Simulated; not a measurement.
## Run report: Si2NH5, geometry relaxation

Si2NH5, computed with B3LYP/def2-SVP, RKS.

Figures and captions count atoms from 1; the log counts them from 0 in places.

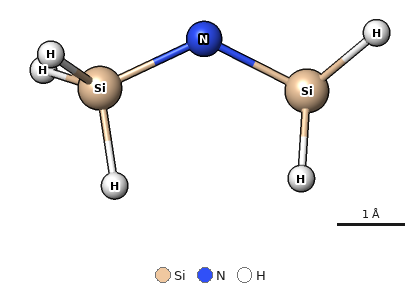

Fig. 1: The input geometry (ball-and-stick view, seen on its broad side). Bond lengths as drawn: H–Si 1.48 to 1.49 Å and N–Si 1.73 Å.

The input
```yaml
crystal:
  periodic: [false, false, false]
  atoms:
    - {symbol: Si, position_ang: [-1.200900, 0.925300, -0.948400]}
    - {symbol: N, position_ang: [0.196900, 0.625800, 0.025200]}
    - {symbol: Si, position_ang: [0.611700, -0.820500, 0.880200]}
    - {symbol: H, position_ang: [-1.616500, -0.372000, -1.554500]}
    - {symbol: H, position_ang: [-0.842900, 1.913400, -2.010900]}
    - {symbol: H, position_ang: [1.982600, -1.276500, 0.525400]}
    - {symbol: H, position_ang: [-0.378200, -1.853400, 0.488500]}
    - {symbol: H, position_ang: [0.571600, -0.627700, 2.355400]}
basis:
  gaussian: {orbitals: def2-SVP}
hamiltonian: {xc: {name: B3LYP}}
relax: {}
```

Run as:
```bash
dft run input.yaml --threads 1 --pin off --max-ram 3480MiB --events-out events.jsonl --progress --plain --runs-dir runs
```

What the program printed
```
The last accepted step is kept in runs//last_step.txt (removed where the run ends without a failure and the disk answers)
Functional definition: B3LYP
  name "B3LYP"
  parameter a0 = 0.2
  parameter ax = 0.72
  parameter ac = 0.81
  exchange = (1 - a0 - ax)*slater_x + ax*b88_x + a0*exact_x
  correlation = (1 - ac)*vwn_rpa_c + ac*lyp_c
782 factors; integrals over basis functions are off by at most 4.4e-4 eV
mean field evaluation 1: about -17308.8832 eV, gradient 6.7e1 eV
mean field evaluation 2: about -17216.5495 eV, gradient 1.6e2 eV
mean field evaluation 4: about -17319.3787 eV, gradient 1.3e1 eV
mean field evaluation 8: about -17319.9682 eV, gradient 1.4e-1 eV
mean field evaluation 16: about -17319.9718 eV, gradient 7.8e-6 eV
mean field -17319.97184009 eV, -636.4972252247 hartree, gradient 7.9e-6 eV, S^2 0.000000; 0 other end points of the search recorded, 0 dependent functions left out
the calculation of the forces begins
reference -17319.97209458 eV, -636.4972345771 hartree; 20, 20 occupied and 55, 55 virtual orbitals, 782 factors
relax step   1: F+E_penalty+E_count = -17319.97184009 eV  Δ(F+E_penalty+E_count) = +0.000e0 eV  max|allowed force component| = 4.211e0 eV/Å  Δτ_max = 0.0000 Å  (27 SCF iters, accepted)
these checks for a lower state are left out or cut short: starts, cluster_reference, orbital_swaps, neighbouring_geometries, increment
782 factors; integrals over basis functions are off by at most 4.5e-4 eV
mean field -17320.59757244 eV, -636.5202204646 hartree, gradient 1.2e-5 eV, S^2 0.000000; 0 other end points of the search recorded, 0 dependent functions left out
the calculation of the forces begins
reference -17320.59782827 eV, -636.5202298662 hartree; 20, 20 occupied and 55, 55 virtual orbitals, 782 factors
relax step   2: F+E_penalty+E_count = -17320.59757244 eV  Δ(F+E_penalty+E_count) = -6.257e-1 eV  max|allowed force component| = 2.946e0 eV/Å  Δτ_max = 0.1949 Å  (29 SCF iters, accepted)
these checks for a lower state are left out or cut short: starts, cluster_reference, orbital_swaps, neighbouring_geometries, increment
782 factors; integrals over basis functions are off by at most 4.2e-4 eV
mean field -17320.95230474 eV, -636.5332566360 hartree, gradient 1.4e-5 eV, S^2 0.000000; 0 other end points of the search recorded, 0 dependent functions left out
the calculation of the forces begins
reference -17320.95256625 eV, -636.5332662462 hartree; 20, 20 occupied and 55, 55 virtual orbitals, 782 factors
relax step   3: F+E_penalty+E_count = -17320.95230474 eV  Δ(F+E_penalty+E_count) = -3.547e-1 eV  max|allowed force component| = 7.897e-1 eV/Å  Δτ_max = 0.1999 Å  (28 SCF iters, accepted)
these checks for a lower state are left out or cut short: starts, cluster_reference, orbital_swaps, neighbouring_geometries, increment
782 factors; integrals over basis functions are off by at most 4.2e-4 eV
mean field evaluation 32: about -17320.8737 eV, gradient 6.3e0 eV
mean field -17320.98185887 eV, -636.5343427302 hartree, gradient 1.1e-5 eV, S^2 0.000000; 0 other end points of the search recorded, 0 dependent functions left out
the calculation of the forces begins
reference -17320.98212777 eV, -636.5343526123 hartree; 20, 20 occupied and 55, 55 virtual orbitals, 782 factors
relax step   4: F+E_penalty+E_count = -17320.98185887 eV  Δ(F+E_penalty+E_count) = -2.955e-2 eV  max|allowed force component| = 9.693e-1 eV/Å  Δτ_max = 0.1327 Å  (27 SCF iters, accepted)
these checks for a lower state are left out or cut short: starts, cluster_reference, orbital_swaps, neighbouring_geometries, increment
782 factors; integrals over basis functions are off by at most 3.8e-4 eV
mean field -17321.04091907 eV, -636.5365131526 hartree, gradient 8.9e-6 eV, S^2 0.000000; 0 other end points of the search recorded, 0 dependent functions left out
the calculation of the forces begins
reference -17321.04118787 eV, -636.5365230307 hartree; 20, 20 occupied and 55, 55 virtual orbitals, 782 factors
relax step   5: F+E_penalty+E_count = -17321.04091907 eV  Δ(F+E_penalty+E_count) = -5.906e-2 eV  max|allowed force component| = 4.119e-1 eV/Å  Δτ_max = 0.1693 Å  (26 SCF iters, accepted)
these checks for a lower state are left out or cut short: starts, cluster_reference, orbital_swaps, neighbouring_geometries, increment
782 factors; integrals over basis functions are off by at most 3.7e-4 eV
mean field -17321.05824614 eV, -636.5371499106 hartree, gradient 5.7e-6 eV, S^2 0.000000; 0 other end points of the search recorded, 0 dependent functions left out
the calculation of the forces begins
reference -17321.05851512 eV, -636.5371597953 hartree; 20, 20 occupied and 55, 55 virtual orbitals, 782 factors
relax step   6: F+E_penalty+E_count = -17321.05824614 eV  Δ(F+E_penalty+E_count) = -1.733e-2 eV  max|allowed force component| = 2.315e-1 eV/Å  Δτ_max = 0.1339 Å  (27 SCF iters, accepted)
these checks for a lower state are left out or cut short: starts, cluster_reference, orbital_swaps, neighbouring_geometries, increment
782 factors; integrals over basis functions are off by at most 3.6e-4 eV
mean field -17321.06222223 eV, -636.5372960292 hartree, gradient 2.7e-5 eV, S^2 0.000000; 0 other end points of the search recorded, 0 dependent functions left out
the calculation of the forces begins
reference -17321.06249115 eV, -636.5373059118 hartree; 20, 20 occupied and 55, 55 virtual orbitals, 782 factors
relax step   7: F+E_penalty+E_count = -17321.06222223 eV  Δ(F+E_penalty+E_count) = -3.976e-3 eV  max|allowed force component| = 4.211e-2 eV/Å  Δτ_max = 0.0657 Å  (23 SCF iters, accepted)
these checks for a lower state are left out or cut short: starts, cluster_reference, orbital_swaps, neighbouring_geometries, increment
782 factors; integrals over basis functions are off by at most 3.7e-4 eV
mean field -17321.06285035 eV, -636.5373191122 hartree, gradient 1.5e-5 eV, S^2 0.000000; 0 other end points of the search recorded, 0 dependent functions left out
the calculation of the forces begins
reference -17321.06311950 eV, -636.5373290035 hartree; 20, 20 occupied and 55, 55 virtual orbitals, 782 factors
relax step   8: F+E_penalty+E_count = -17321.06285035 eV  Δ(F+E_penalty+E_count) = -6.281e-4 eV  max|allowed force component| = 4.600e-2 eV/Å  Δτ_max = 0.0354 Å  (23 SCF iters, accepted)
these checks for a lower state are left out or cut short: starts, cluster_reference, orbital_swaps, neighbouring_geometries, increment
782 factors; integrals over basis functions are off by at most 3.6e-4 eV
mean field evaluation 64: about -17321.0614 eV, gradient 1.6e-2 eV
mean field -17321.06305418 eV, -636.5373266029 hartree, gradient 1.1e-5 eV, S^2 0.000000; 0 other end points of the search recorded, 0 dependent functions left out
the calculation of the forces begins
reference -17321.06332386 eV, -636.5373365134 hartree; 20, 20 occupied and 55, 55 virtual orbitals, 782 factors
relax step   9: F+E_penalty+E_count = -17321.06305418 eV  Δ(F+E_penalty+E_count) = -2.038e-4 eV  max|allowed force component| = 6.482e-2 eV/Å  Δτ_max = 0.0442 Å  (23 SCF iters, accepted)
these checks for a lower state are left out or cut short: starts, cluster_reference, orbital_swaps, neighbouring_geometries, increment
782 factors; integrals over basis functions are off by at most 3.6e-4 eV
mean field -17321.06312435 eV, -636.5373291817 hartree, gradient 2.9e-5 eV, S^2 0.000000; 0 other end points of the search recorded, 0 dependent functions left out
the calculation of the forces begins
reference -17321.06339423 eV, -636.5373390995 hartree; 20, 20 occupied and 55, 55 virtual orbitals, 782 factors
relax step  10: F+E_penalty+E_count = -17321.06312435 eV  Δ(F+E_penalty+E_count) = -7.017e-5 eV  max|allowed force component| = 7.547e-2 eV/Å  Δτ_max = 0.0117 Å  (22 SCF iters, accepted)
these checks for a lower state are left out or cut short: starts, cluster_reference, orbital_swaps, neighbouring_geometries, increment
782 factors; integrals over basis functions are off by at most 3.6e-4 eV
mean field -17321.06364161 eV, -636.5373481905 hartree, gradient 7.2e-6 eV, S^2 0.000000; 0 other end points of the search recorded, 0 dependent functions left out
the calculation of the forces begins
reference -17321.06391161 eV, -636.5373581129 hartree; 20, 20 occupied and 55, 55 virtual orbitals, 782 factors
relax step  11: F+E_penalty+E_count = -17321.06364161 eV  Δ(F+E_penalty+E_count) = -5.173e-4 eV  max|allowed force component| = 7.509e-3 eV/Å  Δτ_max = 0.0142 Å  (24 SCF iters, accepted)
```

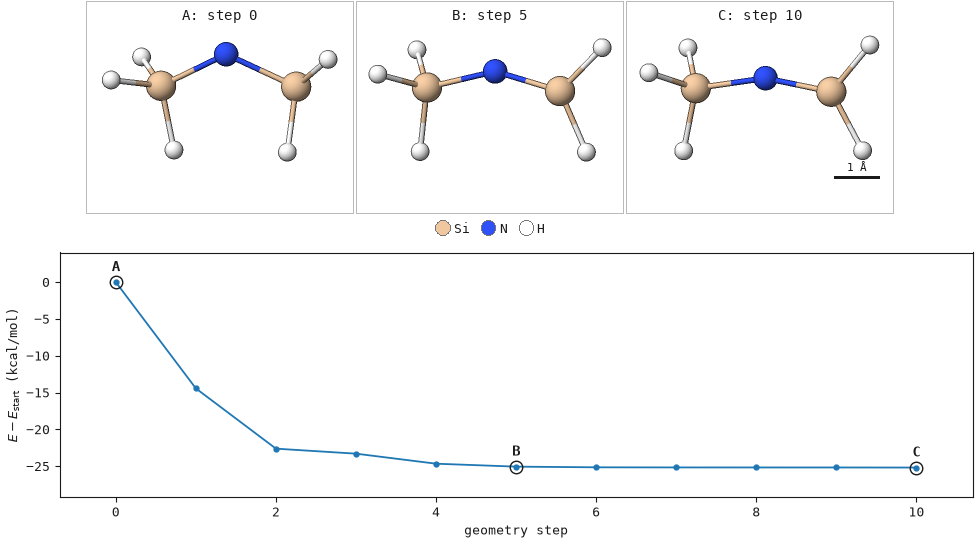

Fig. 2: Frames of the relaxation (ball-and-stick view, seen at a tilt) above the curves, on which the letters mark them (the first geometry is step 0 here and step 1 in the log).

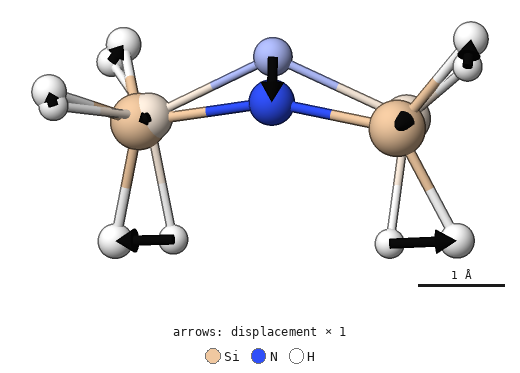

Fig. 3: Start (faint) and end (solid) with the displacements as black arrows, at true length (ball-and-stick view, seen at a tilt). The two geometries are laid on each other by the best rigid fit. The largest move after the best rigid fit is that of H4, 0.79 Å. Largest moves by element: H 0.79 Å, N 0.54 Å, Si 0.41 Å. Distances before and after: Si1–N2 1.730 → 1.583 Å, N2–Si3 1.731 → 1.713 Å, Si3–H7 1.483 → 1.499 Å, Si3–H6 1.488 → 1.495 Å. Among the angles that change: Si1–N2–Si3 128.1° → 161.0°, N2–Si1–H4 107.7° → 126.2°, N2–Si1–H5 108.7° → 122.4°. Over 10 geometry steps the energy falls by 25.2 kcal/mol. The largest force component goes from 4.2 to 0.0075 eV/Å. (Atoms are counted from 1 in the order of the input.)

```
782 factors; integrals over basis functions are off by at most 3.6e-4 eV
mean field -17321.06364161 eV, -636.5373481905 hartree, gradient 7.2e-6 eV, S^2 0.000000; 1 other end points of the search recorded, 0 dependent functions left out
the calculation of the forces begins
reference -17321.06391161 eV, -636.5373581129 hartree; 20, 20 occupied and 55, 55 virtual orbitals, 782 factors
Total energy: -17321.06391161 eV, -636.5373581129 hartree
Atom 0 at    -0.984622     0.795922    -1.263594 Å, force    -0.002674     0.000158    -0.001683 eV/Å
Atom 1 at    -0.039688     0.180541    -0.152665 Å, force     0.001600    -0.000059     0.002472 eV/Å
Atom 2 at     0.649234    -0.932615     0.951670 Å, force    -0.005774    -0.007509     0.000310 eV/Å
Atom 3 at    -2.106748     0.095021    -1.952361 Å, force     0.001258    -0.002093     0.001517 eV/Å
Atom 4 at    -0.837981     2.192788    -1.747915 Å, force     0.003416     0.001159     0.001932 eV/Å
Atom 5 at     2.093837    -1.143578     0.629523 Å, force     0.000515     0.005055    -0.000284 eV/Å
Atom 6 at    -0.007388    -2.280479     0.953064 Å, force    -0.000496    -0.000038    -0.000248 eV/Å
Atom 7 at     0.557658    -0.393201     2.343178 Å, force     0.002154     0.003328    -0.004015 eV/Å
Dipole moment:    -0.324880     0.203167    -0.378334 e Å
```

Trajectory as extended XYZ (Å, eV, eV/Å), 11 frames, from step=1 to step=11
```
8
Properties=species:S:1:pos:R:3:forces:R:3 step=1 energy=-17319.97184
Si   -1.2009    0.9253   -0.9484    4.2111  -1.3630   0.8509
N     0.1969    0.6258    0.0252   -2.3599   1.3085  -1.3375
Si    0.6117   -0.8205    0.8802   -0.4127   0.0604   0.0410
H    -1.6165   -0.3720   -1.5545   -0.8839   0.0596   0.0134
H    -0.8429    1.9134   -2.0109   -0.6263   0.4143   0.2798
H     1.9826   -1.2765    0.5254    0.0973   0.0633  -0.1077
H    -0.3782   -1.8534    0.4885   -0.0398  -0.5564   0.1429
H     0.5716   -0.6277    2.3554    0.0141   0.0133   0.1171
8
Properties=species:S:1:pos:R:3:forces:R:3 step=2 energy=-17320.59757
Si   -1.0456    0.8568   -1.0440    2.9460  -0.8066   0.9258
N     0.2091    0.6605    0.0681   -2.0620   0.5502  -1.6280
Si    0.5901   -0.8177    0.8932   -0.0257   0.0762   0.0730
H    -1.7204   -0.3991   -1.5611   -0.2893   0.5863   0.0748
H    -0.8894    2.0120   -2.0044   -0.5229  -0.2159   0.4300
H     1.9678   -1.2565    0.5135   -0.0032   0.0213  -0.0329
H    -0.3656   -1.9096    0.5234   -0.0011  -0.1831   0.0960
H     0.5782   -0.6321    2.3723   -0.0418  -0.0284   0.0613
8
Properties=species:S:1:pos:R:3:forces:R:3 step=3 energy=-17320.95230
Si   -0.8970    0.7676   -1.1353   -0.1709   0.2068  -0.5293
N     0.2637    0.6033   -0.0581    0.1983  -0.7032   0.7897
Si    0.6176   -0.8227    0.8978   -0.1545   0.1909  -0.4073
H    -1.8797   -0.2791   -1.5742    0.0277   0.1895   0.0279
H    -0.9551    2.0495   -1.8700   -0.2497   0.0154  -0.1291
H     1.9999   -1.2395    0.5546    0.1928  -0.0811   0.1801
H    -0.2773   -1.9981    0.5926    0.0200   0.0770  -0.0186
H     0.4523   -0.5667    2.3536    0.1364   0.1048   0.0865
8
Properties=species:S:1:pos:R:3:forces:R:3 step=4 energy=-17320.98186
Si   -0.8913    0.7878   -1.1649   -0.7069   0.4084  -0.9050
N     0.2149    0.5234   -0.0679    0.2782   0.2296   0.2288
Si    0.6140   -0.8296    0.8826    0.6879  -0.8824   0.9693
H    -1.9192   -0.1811   -1.6545    0.0255  -0.0076   0.0539
H    -1.0095    2.0874   -1.8897    0.0659  -0.1006   0.1457
H     2.0425   -1.2689    0.6304   -0.2985   0.1838   0.0149
H    -0.2287   -2.0546    0.6540   -0.0681   0.0808  -0.1014
H     0.5015   -0.5499    2.3708    0.0160   0.0881  -0.4062
8
Properties=species:S:1:pos:R:3:forces:R:3 step=5 energy=-17321.04092
Si   -0.9389    0.8037   -1.2336    0.1819  -0.1716   0.3072
N     0.1115    0.3998   -0.0991    0.0596  -0.2304   0.1233
Si    0.6473   -0.8952    0.9376   -0.2204   0.4119  -0.3666
H    -2.0093   -0.0901   -1.7652   -0.0275   0.0719  -0.0813
H    -0.9456    2.1538   -1.8504   -0.0016  -0.0260   0.0003
H     2.0760   -1.2239    0.6501   -0.0062   0.0184   0.0017
H    -0.1574   -2.1433    0.7480    0.0153  -0.0875   0.0621
H     0.5407   -0.4904    2.3734   -0.0010   0.0133  -0.0467
8
Properties=species:S:1:pos:R:3:forces:R:3 step=6 energy=-17321.05825
Si   -0.9630    0.7924   -1.2381   -0.0987   0.1268  -0.1858
N     0.0562    0.3040   -0.1310    0.1527  -0.1015   0.2315
Si    0.6448   -0.9045    0.9370    0.0679  -0.0453   0.0456
H    -2.0504   -0.0101   -1.8644   -0.0458  -0.0132  -0.0209
H    -0.8999    2.1691   -1.7853   -0.0277   0.0246  -0.0268
H     2.0836   -1.1940    0.6393   -0.0459   0.0288   0.0130
H    -0.0959   -2.2045    0.8458   -0.0065  -0.0278   0.0147
H     0.5489   -0.4381    2.3575    0.0039   0.0075  -0.0712
8
Properties=species:S:1:pos:R:3:forces:R:3 step=7 energy=-17321.06222
Si   -0.9689    0.7962   -1.2541   -0.0044  -0.0223   0.0421
N     0.0114    0.2567   -0.1301    0.0167  -0.0022  -0.0140
Si    0.6481   -0.9188    0.9457   -0.0265   0.0025  -0.0008
H    -2.0750    0.0321   -1.9016    0.0035   0.0113  -0.0133
H    -0.8761    2.1820   -1.7766    0.0018   0.0130  -0.0123
H     2.0883   -1.1724    0.6345   -0.0063   0.0105  -0.0020
H    -0.0611   -2.2389    0.8897    0.0108  -0.0122   0.0138
H     0.5576   -0.4224    2.3534    0.0044  -0.0005  -0.0136
8
Properties=species:S:1:pos:R:3:forces:R:3 step=8 energy=-17321.06285
Si   -0.9752    0.7960   -1.2553   -0.0025   0.0137  -0.0181
N     0.0071    0.2275   -0.1497   -0.0107  -0.0105   0.0460
Si    0.6487   -0.9246    0.9471    0.0120   0.0012  -0.0339
H    -2.0893    0.0555   -1.9156   -0.0025   0.0003  -0.0012
H    -0.8670    2.1873   -1.7639    0.0024  -0.0030  -0.0014
H     2.0918   -1.1630    0.6387    0.0005  -0.0044   0.0098
H    -0.0428   -2.2545    0.9124    0.0013  -0.0077   0.0046
H     0.5511   -0.4098    2.3472   -0.0005   0.0104  -0.0058
8
Properties=species:S:1:pos:R:3:forces:R:3 step=9 energy=-17321.06305
Si   -0.9861    0.7992   -1.2589    0.0648  -0.0483   0.0264
N    -0.0229    0.1978   -0.1519   -0.0529   0.0031  -0.0479
Si    0.6497   -0.9325    0.9484   -0.0238   0.0123  -0.0007
H    -2.1038    0.0817   -1.9423    0.0194   0.0221   0.0249
H    -0.8472    2.1937   -1.7550   -0.0090  -0.0189   0.0146
H     2.0954   -1.1530    0.6401    0.0016   0.0036  -0.0209
H    -0.0174   -2.2773    0.9405    0.0080   0.0324  -0.0059
H     0.5565   -0.3953    2.3401   -0.0081  -0.0064   0.0096
8
Properties=species:S:1:pos:R:3:forces:R:3 step=10 energy=-17321.06312
Si   -0.9795    0.7939   -1.2668    0.0016  -0.0135   0.0679
N    -0.0272    0.1871   -0.1542   -0.0663   0.0330  -0.0755
Si    0.6501   -0.9323    0.9513   -0.0132  -0.0396  -0.0127
H    -2.1098    0.0901   -1.9448    0.0460   0.0126   0.0135
H    -0.8442    2.1948   -1.7468    0.0086  -0.0292  -0.0041
H     2.0950   -1.1477    0.6332   -0.0006   0.0008   0.0100
H    -0.0124   -2.2804    0.9473    0.0177   0.0423   0.0031
H     0.5523   -0.3911    2.3417    0.0062  -0.0064  -0.0022
8
Properties=species:S:1:pos:R:3:forces:R:3 step=11 energy=-17321.06364
Si   -0.9846    0.7959   -1.2636   -0.0027   0.0002  -0.0017
N    -0.0397    0.1805   -0.1527    0.0016  -0.0001   0.0025
Si    0.6492   -0.9326    0.9517   -0.0058  -0.0075   0.0003
H    -2.1067    0.0950   -1.9524    0.0013  -0.0021   0.0015
H    -0.8380    2.1928   -1.7479    0.0034   0.0012   0.0019
H     2.0938   -1.1436    0.6295    0.0005   0.0051  -0.0003
H    -0.0074   -2.2805    0.9531   -0.0005   0.0000  -0.0002
H     0.5577   -0.3932    2.3432    0.0022   0.0033  -0.0040
```

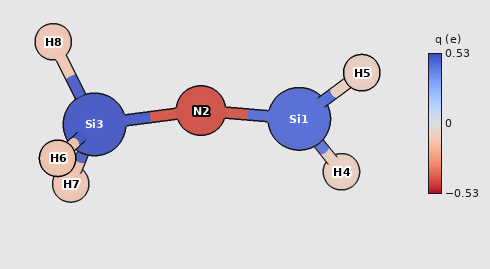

Fig. 4: Mulliken charges, as the colour of each atom (ball-and-stick view, seen at a tilt; atoms are numbered from 1 in the order of the input). By element: Si +0.46 to +0.51, N −0.43 and H −0.13 to −0.07 e.

Results in brief

| quantity | value |
| --- | --- |
| outcome | converged |
| total energy | −636.537358 hartree |
| basis functions | 75 |
| largest force | 0.009 eV/Å |
| SCF solution under orbital rotations | stable |
| dipole moment | 2.59 D |
| hardware | 1 thread of Arm Neoverse V1, 24 GiB of memory available, shared host |
| wall time | 29 s |
| peak memory | 0.14 GiB |
